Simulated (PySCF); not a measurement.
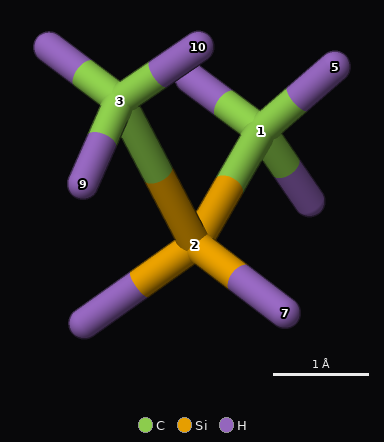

**Figure 1.** The input geometry (stick view, seen at a tilt; atoms are numbered from 1 in the order of the input). Bond lengths as drawn: C–H 1.10 to 1.14 Å, C–Si 1.83 to 2.07 Å and H–Si 1.49 Å.

## Geometry relaxation, with input and output: C₂H₈Si (charge +1)

System: C₂H₈Si, charge +1, multiplicity 2.
Method: PBE0-D3(BJ)/def2-SVP geometry optimisation, gas phase (PySCF 2.14.0).

**Input file**
```
{"job": {"xc": "PBE0", "basis": "def2-SVP", "d3": "d3bj", "grid": 1, "kind": "geom"}, "charge": 1, "multiplicity": 2}
C      1.261783     0.609389    -0.107347
Si     0.213986    -0.871357     0.166899
C     -1.522229     0.223384    -0.091563
H      2.274122     0.119793     0.051425
H      1.165121     1.411261     0.637488
H      1.245025     1.015010    -1.128760
H      0.114619    -1.423392     1.551295
H      0.181572    -1.920253    -0.895986
H     -1.992876    -0.791909     0.051493
H     -1.611975     0.928975     0.742914
H     -1.554238     0.634866    -1.106617
```

The first line tells a small driver script what to run in PySCF; the rest is the geometry in Å.

Launch command:
```bash
OMP_NUM_THREADS=1 python <driver script> task.json out
```

**Log**
```
step   0  E = -369.78901042  max force = 0.021654
step   1  E = -369.78407080  max force = 0.038050
step   2  E = -369.78924091  max force = 0.020908
step   3  E = -369.79043302  max force = 0.003542
step   4  E = -369.79051620  max force = 0.001735
step   5  E = -369.79056564  max force = 0.001230
step   6  E = -369.79060366  max force = 0.001241
step   7  E = -369.79067437  max force = 0.000916
step   8  E = -369.79075030  max force = 0.001555
step   9  E = -369.79085570  max force = 0.002128
step  10  E = -369.79099292  max force = 0.002406
step  11  E = -369.79106513  max force = 0.001455
step  12  E = -369.79110463  max force = 0.000691
step  13  E = -369.79112201  max force = 0.001086
step  14  E = -369.79113618  max force = 0.000788
step  15  E = -369.79114448  max force = 0.000514
step  16  E = -369.79114720  max force = 0.000152
optimisation converged
```

**Trajectory as extended XYZ (Å, eV, eV/Å), 17 frames, from step=0 to step=16**
```
11
Properties=species:S:1:pos:R:3:forces:R:3 step=0 energy=-10062.47151
C     1.2618    0.6094   -0.1074    1.1135   0.2217  -0.0150
Si    0.2140   -0.8714    0.1669   -0.3569  -0.6962   0.1329
C    -1.5222    0.2234   -0.0916   -0.3277  -0.5027   0.0905
H     2.2741    0.1198    0.0514   -0.4298   0.2334  -0.0787
H     1.1651    1.4113    0.6375   -0.0804  -0.0551   0.0279
H     1.2450    1.0150   -1.1288   -0.0749  -0.0617   0.0058
H     0.1146   -1.4234    1.5513    0.0625   0.1568  -0.2089
H     0.1816   -1.9203   -0.8960    0.0614   0.2274   0.1342
H    -1.9929   -0.7919    0.0515    0.0773   0.5212  -0.0759
H    -1.6120    0.9290    0.7429   -0.0261  -0.0288  -0.0308
H    -1.5542    0.6349   -1.1066   -0.0188  -0.0159   0.0180
11
Properties=species:S:1:pos:R:3:forces:R:3 step=1 energy=-10062.33710
C     1.3197    0.6093   -0.0685   -0.1262  -0.1816   0.0537
Si    0.1581   -0.8870    0.1552    0.3835   0.9643   1.0101
C    -1.5544    0.1959   -0.1234    1.0399   1.9413   0.1728
H     2.3028    0.1362    0.1626   -0.1325  -0.2411   0.0094
H     1.1284    1.3948    0.6573   -0.0733   0.3891   0.1621
H     1.3283    0.9724   -1.1035   -0.0735   0.0489  -0.0170
H    -0.0195   -1.4958    1.4923   -0.0062   0.0978   0.0784
H     0.4043   -1.8313   -0.8613    0.0042  -1.1186  -1.2057
H    -2.1030   -0.7010   -0.0921   -1.0981  -1.9566   0.0985
H    -1.6698    0.8583    0.7482    0.0352  -0.1011  -0.1425
H    -1.5116    0.6867   -1.0938    0.0469   0.1576  -0.2197
11
Properties=species:S:1:pos:R:3:forces:R:3 step=2 energy=-10062.47778
C     1.3049    0.6116   -0.0954    0.0579  -0.2235   0.1019
Si    0.1848   -0.8869    0.1672    0.3223   0.3787   0.3012
C    -1.5446    0.2030   -0.1012    0.4418   1.0637  -0.0470
H     2.2978    0.1293    0.0828   -0.1190  -0.0938   0.0019
H     1.1626    1.3968    0.6516   -0.0519   0.1672   0.0544
H     1.2790    0.9936   -1.1217   -0.0650   0.0656  -0.0637
H     0.0813   -1.4369    1.5390   -0.0044   0.0408  -0.0089
H     0.2601   -1.8842   -0.8906   -0.0710  -0.3536  -0.3562
H    -2.0710   -0.7299    0.0035   -0.5703  -1.0752   0.1246
H    -1.6327    0.9013    0.7411    0.0276  -0.0220  -0.0702
H    -1.5448    0.6389   -1.1045    0.0320   0.0521  -0.0380
11
Properties=species:S:1:pos:R:3:forces:R:3 step=3 energy=-10062.51022
C     1.3050    0.6163   -0.0893   -0.0324  -0.0608   0.0527
Si    0.1957   -0.8809    0.1679    0.1172  -0.0289  -0.0991
C    -1.5404    0.2087   -0.1031   -0.1470  -0.1711  -0.0082
H     2.2864    0.1150    0.0860   -0.0022  -0.0146  -0.0019
H     1.1644    1.4075    0.6592    0.0021   0.0028  -0.0278
H     1.2712    1.0025   -1.1166   -0.0024   0.0175   0.0146
H     0.0921   -1.4220    1.5417    0.0132   0.0067   0.0066
H     0.2435   -1.9023   -0.9098   -0.0430   0.0675   0.0786
H    -2.0813   -0.7621    0.0110    0.1145   0.1821  -0.0226
H    -1.6234    0.9109    0.7338   -0.0123   0.0046   0.0108
H    -1.5359    0.6430   -1.1089   -0.0077  -0.0059  -0.0038
11
Properties=species:S:1:pos:R:3:forces:R:3 step=4 energy=-10062.51248
C     1.3082    0.6157   -0.0874   -0.0329  -0.0530   0.0241
Si    0.1988   -0.8782    0.1667    0.0886   0.0237  -0.0182
C    -1.5448    0.2068   -0.1051   -0.0892  -0.0343  -0.0115
H     2.2877    0.1095    0.0849    0.0051   0.0011  -0.0026
H     1.1712    1.4062    0.6620    0.0044   0.0012  -0.0083
H     1.2740    1.0064   -1.1128    0.0064   0.0125   0.0060
H     0.1005   -1.4182    1.5414    0.0032   0.0043   0.0034
H     0.2352   -1.8973   -0.9072   -0.0303   0.0081   0.0103
H    -2.0766   -0.7628    0.0110    0.0360   0.0402  -0.0053
H    -1.6322    0.9102    0.7305    0.0027   0.0012   0.0026
H    -1.5446    0.6383   -1.1123    0.0061  -0.0051  -0.0005
11
Properties=species:S:1:pos:R:3:forces:R:3 step=5 energy=-10062.51383
C     1.3138    0.6154   -0.0849   -0.0244  -0.0468  -0.0076
Si    0.2034   -0.8729    0.1655    0.0633   0.0409   0.0262
C    -1.5536    0.2035   -0.1078   -0.0538   0.0492  -0.0076
H     2.2919    0.1045    0.0821    0.0097   0.0200  -0.0037
H     1.1829    1.4039    0.6672    0.0044  -0.0019   0.0119
H     1.2805    1.0142   -1.1072    0.0104   0.0042  -0.0021
H     0.1112   -1.4106    1.5417   -0.0102   0.0001  -0.0006
H     0.2199   -1.8919   -0.9062   -0.0134  -0.0160  -0.0207
H    -2.0720   -0.7688    0.0131   -0.0158  -0.0447   0.0064
H    -1.6444    0.9095    0.7255    0.0141  -0.0006  -0.0017
H    -1.5564    0.6297   -1.1172    0.0157  -0.0044  -0.0006
11
Properties=species:S:1:pos:R:3:forces:R:3 step=6 energy=-10062.51486
C     1.3202    0.6151   -0.0834   -0.0118  -0.0398  -0.0209
Si    0.2088   -0.8671    0.1647    0.0555   0.0380   0.0385
C    -1.5647    0.1996   -0.1097   -0.0465   0.0638  -0.0016
H     2.2995    0.1044    0.0778    0.0091   0.0300  -0.0044
H     1.1945    1.4006    0.6728    0.0035  -0.0041   0.0182
H     1.2879    1.0224   -1.1024    0.0069  -0.0021  -0.0051
H     0.1187   -1.4029    1.5420   -0.0216  -0.0026  -0.0023
H     0.2048   -1.8867   -0.9061   -0.0010  -0.0209  -0.0290
H    -2.0702   -0.7774    0.0169   -0.0315  -0.0582   0.0101
H    -1.6551    0.9088    0.7210    0.0187  -0.0005  -0.0016
H    -1.5669    0.6197   -1.1217    0.0187  -0.0036  -0.0019
11
Properties=species:S:1:pos:R:3:forces:R:3 step=7 energy=-10062.51679
C     1.3344    0.6141   -0.0819    0.0269  -0.0182  -0.0275
Si    0.2226   -0.8555    0.1636    0.0394   0.0106   0.0391
C    -1.5906    0.1903   -0.1121   -0.0386   0.0471   0.0087
H     2.3205    0.1132    0.0661    0.0052   0.0368  -0.0051
H     1.2169    1.3923    0.6836   -0.0005  -0.0036   0.0187
H     1.3020    1.0385   -1.0942   -0.0070  -0.0106  -0.0093
H     0.1271   -1.3881    1.5421   -0.0369  -0.0036  -0.0038
H     0.1764   -1.8760   -0.9063    0.0194  -0.0146  -0.0297
H    -2.0714   -0.7960    0.0273   -0.0461  -0.0394   0.0119
H    -1.6743    0.9067    0.7131    0.0208  -0.0019  -0.0011
H    -1.5863    0.5969   -1.1296    0.0174  -0.0026  -0.0020
11
Properties=species:S:1:pos:R:3:forces:R:3 step=8 energy=-10062.51885
C     1.3514    0.6131   -0.0820    0.0800   0.0166  -0.0169
Si    0.2402   -0.8446    0.1628    0.0095  -0.0270   0.0230
C    -1.6206    0.1782   -0.1124   -0.0163  -0.0036   0.0173
H     2.3486    0.1324    0.0516   -0.0054   0.0281  -0.0045
H     1.2385    1.3840    0.6926   -0.0071   0.0000   0.0090
H     1.3145    1.0528   -1.0878   -0.0252  -0.0158  -0.0107
H     0.1270   -1.3744    1.5413   -0.0398   0.0011  -0.0020
H     0.1541   -1.8645   -0.9072    0.0336   0.0018  -0.0226
H    -2.0818   -0.8145    0.0408   -0.0556   0.0042   0.0081
H    -1.6904    0.9025    0.7072    0.0162  -0.0031   0.0031
H    -1.6041    0.5713   -1.1351    0.0102  -0.0023  -0.0037
11
Properties=species:S:1:pos:R:3:forces:R:3 step=9 energy=-10062.52172
C     1.3704    0.6129   -0.0837    0.1094   0.0509   0.0154
Si    0.2603   -0.8363    0.1626   -0.0221  -0.0556  -0.0170
C    -1.6511    0.1631   -0.1093    0.0166  -0.0758   0.0242
H     2.3819    0.1623    0.0364   -0.0165  -0.0003  -0.0036
H     1.2561    1.3787    0.6969   -0.0137   0.0066  -0.0101
H     1.3219    1.0617   -1.0856   -0.0398  -0.0157  -0.0078
H     0.1155   -1.3640    1.5395   -0.0259   0.0110   0.0030
H     0.1464   -1.8533   -0.9105    0.0344   0.0250  -0.0037
H    -2.1082   -0.8289    0.0560   -0.0496   0.0640  -0.0036
H    -1.6990    0.8951    0.7052    0.0069  -0.0048   0.0109
H    -1.6168    0.5452   -1.1359    0.0003  -0.0052  -0.0076
11
Properties=species:S:1:pos:R:3:forces:R:3 step=10 energy=-10062.52546
C     1.3838    0.6147   -0.0863    0.0412   0.0278   0.0663
Si    0.2762   -0.8362    0.1639    0.0066  -0.0253  -0.0757
C    -1.6681    0.1497   -0.1023    0.0029  -0.1237   0.0226
H     2.4075    0.1950    0.0270   -0.0154  -0.0301  -0.0064
H     1.2585    1.3818    0.6922   -0.0099   0.0129  -0.0321
H     1.3163    1.0577   -1.0901   -0.0289  -0.0051   0.0006
H     0.0938   -1.3625    1.5372   -0.0034   0.0165   0.0092
H     0.1661   -1.8474   -0.9177    0.0081   0.0380   0.0267
H    -2.1509   -0.8295    0.0669   -0.0061   0.1061  -0.0177
H    -1.6905    0.8849    0.7105    0.0040  -0.0058   0.0184
H    -1.6154    0.5284   -1.1296    0.0009  -0.0112  -0.0119
11
Properties=species:S:1:pos:R:3:forces:R:3 step=11 energy=-10062.52742
C     1.3889    0.6176   -0.0861   -0.0069   0.0086   0.0584
Si    0.2863   -0.8364    0.1635    0.0060   0.0087  -0.0571
C    -1.6743    0.1387   -0.0977    0.0025  -0.0748   0.0108
H     2.4175    0.2116    0.0228   -0.0041  -0.0247  -0.0086
H     1.2563    1.3886    0.6873   -0.0021   0.0086  -0.0254
H     1.3071    1.0538   -1.0921   -0.0024   0.0024   0.0014
H     0.0825   -1.3601    1.5353    0.0089   0.0103   0.0080
H     0.1818   -1.8423   -0.9226   -0.0050   0.0202   0.0202
H    -2.1818   -0.8255    0.0715   -0.0020   0.0634  -0.0143
H    -1.6783    0.8746    0.7152    0.0028  -0.0086   0.0133
H    -1.6086    0.5160   -1.1253    0.0023  -0.0142  -0.0067
11
Properties=species:S:1:pos:R:3:forces:R:3 step=12 energy=-10062.52850
C     1.3963    0.6223   -0.0846   -0.0082   0.0118   0.0173
Si    0.2973   -0.8314    0.1617   -0.0299   0.0250  -0.0112
C    -1.6860    0.1231   -0.0943    0.0355  -0.0116   0.0016
H     2.4283    0.2250    0.0170    0.0024  -0.0135  -0.0041
H     1.2615    1.3963    0.6851    0.0001   0.0012  -0.0047
H     1.3051    1.0566   -1.0910    0.0119   0.0034  -0.0015
H     0.0781   -1.3516    1.5330    0.0162   0.0039   0.0047
H     0.1882   -1.8327   -0.9265   -0.0035  -0.0004  -0.0004
H    -2.2133   -0.8268    0.0766   -0.0209   0.0048  -0.0061
H    -1.6718    0.8604    0.7177   -0.0021  -0.0100   0.0089
H    -1.6063    0.4955   -1.1230   -0.0015  -0.0146  -0.0045
11
Properties=species:S:1:pos:R:3:forces:R:3 step=13 energy=-10062.52897
C     1.3960    0.6270   -0.0834   -0.0287  -0.0240  -0.0195
Si    0.2972   -0.8285    0.1603    0.0025   0.0558   0.0197
C    -1.6861    0.1154   -0.0932   -0.0097   0.0141  -0.0048
H     2.4256    0.2228    0.0183    0.0054   0.0058   0.0025
H     1.2623    1.4039    0.6831    0.0044  -0.0042   0.0104
H     1.3068    1.0587   -1.0912    0.0176   0.0039   0.0009
H     0.0827   -1.3471    1.5332    0.0076  -0.0055  -0.0005
H     0.1948   -1.8287   -0.9283   -0.0092  -0.0138  -0.0105
H    -2.2292   -0.8252    0.0746   -0.0076  -0.0267   0.0017
H    -1.6686    0.8510    0.7204    0.0077  -0.0022   0.0011
H    -1.6041    0.4871   -1.1221    0.0099  -0.0032  -0.0011
11
Properties=species:S:1:pos:R:3:forces:R:3 step=14 energy=-10062.52935
C     1.4042    0.6319   -0.0832    0.0067   0.0038  -0.0405
Si    0.3039   -0.8186    0.1587   -0.0341   0.0275   0.0308
C    -1.7004    0.1010   -0.0917    0.0303   0.0216  -0.0043
H     2.4349    0.2298    0.0133    0.0017   0.0054   0.0097
H     1.2740    1.4076    0.6851    0.0013  -0.0065   0.0158
H     1.3158    1.0683   -1.0893    0.0062  -0.0003   0.0008
H     0.0864   -1.3356    1.5321    0.0075  -0.0038  -0.0013
H     0.1897   -1.8180   -0.9299    0.0000  -0.0112  -0.0144
H    -2.2489   -0.8349    0.0791   -0.0179  -0.0303   0.0028
H    -1.6732    0.8387    0.7199   -0.0010  -0.0031   0.0011
H    -1.6089    0.4663   -1.1223   -0.0006  -0.0031  -0.0005
11
Properties=species:S:1:pos:R:3:forces:R:3 step=15 energy=-10062.52958
C     1.4049    0.6340   -0.0842    0.0104   0.0028  -0.0264
Si    0.3022   -0.8146    0.1586   -0.0159   0.0108   0.0151
C    -1.7023    0.0981   -0.0921    0.0126  -0.0007  -0.0014
H     2.4342    0.2281    0.0142   -0.0005   0.0035   0.0088
H     1.2769    1.4081    0.6863    0.0002  -0.0031   0.0080
H     1.3211    1.0724   -1.0897   -0.0019  -0.0008   0.0015
H     0.0914   -1.3323    1.5328    0.0022  -0.0017  -0.0007
H     0.1868   -1.8155   -0.9296    0.0001  -0.0029  -0.0059
H    -2.2483   -0.8401    0.0787   -0.0061  -0.0088   0.0005
H    -1.6777    0.8358    0.7197   -0.0002  -0.0004  -0.0004
H    -1.6118    0.4627   -1.1230   -0.0009   0.0012   0.0009
11
Properties=species:S:1:pos:R:3:forces:R:3 step=16 energy=-10062.52965
C     1.4061    0.6368   -0.0855    0.0060  -0.0005  -0.0074
Si    0.3023   -0.8109    0.1586   -0.0014  -0.0009   0.0015
C    -1.7046    0.0932   -0.0917    0.0017  -0.0078  -0.0003
H     2.4347    0.2299    0.0151   -0.0012   0.0017   0.0044
H     1.2786    1.4098    0.6864   -0.0008   0.0006   0.0006
H     1.3241    1.0759   -1.0907   -0.0040  -0.0001   0.0008
H     0.0949   -1.3290    1.5331    0.0001   0.0001  -0.0001
H     0.1863   -1.8123   -0.9297   -0.0004   0.0020   0.0007
H    -2.2504   -0.8455    0.0786    0.0017   0.0024  -0.0007
H    -1.6807    0.8308    0.7202   -0.0003   0.0004   0.0001
H    -1.6139    0.4577   -1.1227   -0.0015   0.0022   0.0005
```

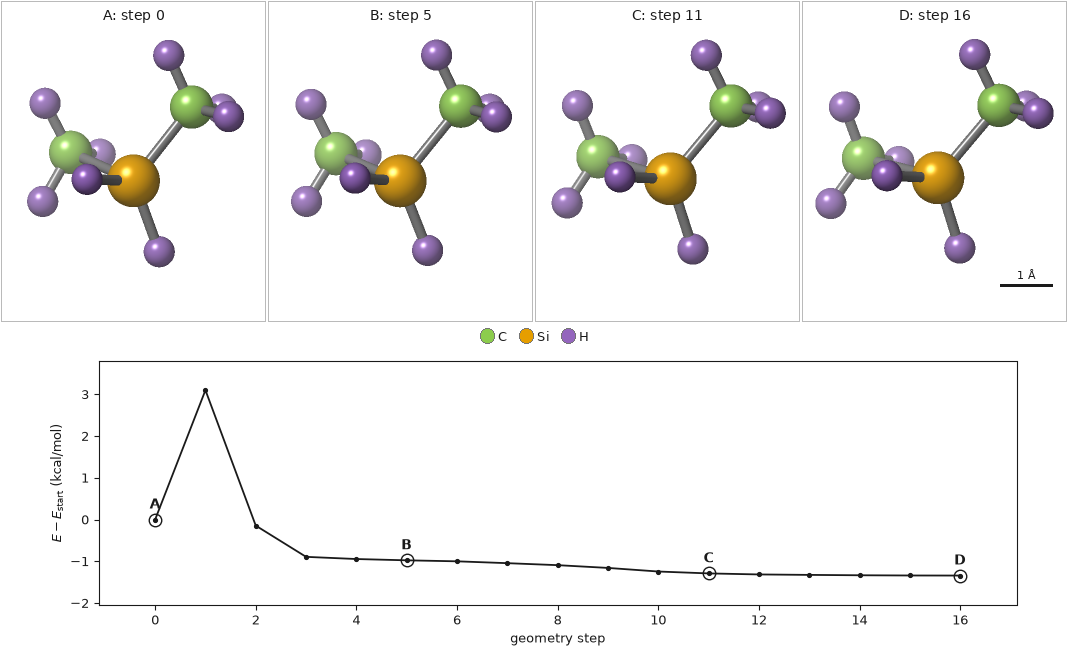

**Figure 2.** Frames of the relaxation (ball-and-stick view, seen at a tilt) above the curves, on which the letters mark them (steps are counted from 0).

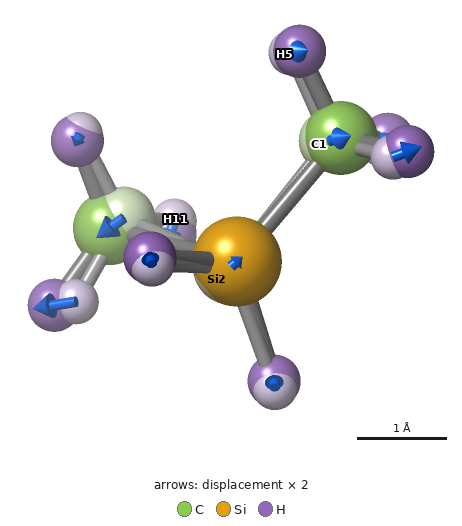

**Figure 3.** Start (faint) and end (solid) with the displacements as blue arrows, magnified 2 times (ball-and-stick view, seen at a tilt). The two geometries are laid on each other by the best rigid fit. H9 moves most after the best rigid fit: 0.28 Å. By element the largest moves are H 0.28 Å, C 0.20 Å, Si 0.09 Å. Among the contacts that change: Si2–C3 2.069 → 2.215 Å, C3–H9 1.128 → 1.099 Å, C1–H4 1.136 → 1.111 Å, Si2–H7 1.494 → 1.484 Å. Among the angles that change: Si2–C3–H9 81.8° → 94.8°, Si2–C3–H11 109.8° → 99.6°, C1–Si2–C3 91.9° → 102.0°. The energy falls by 1.34 kcal/mol in 16 geometry steps. The largest force component goes from 1.1 to 0.0078 eV/Å. (Atoms are counted from 1 in the order of the input.)

**Summary**

- outcome: converged
- total energy: −369.791147 hartree
- ⟨S²⟩: 0.753
- point group: Cs
- hardware: 1 CPU thread, shared host
- wall time: 25 s
- peak memory: 0.39 GiB

Hardware: one thread of AMD EPYC 9R45. The machine was shared with other jobs.
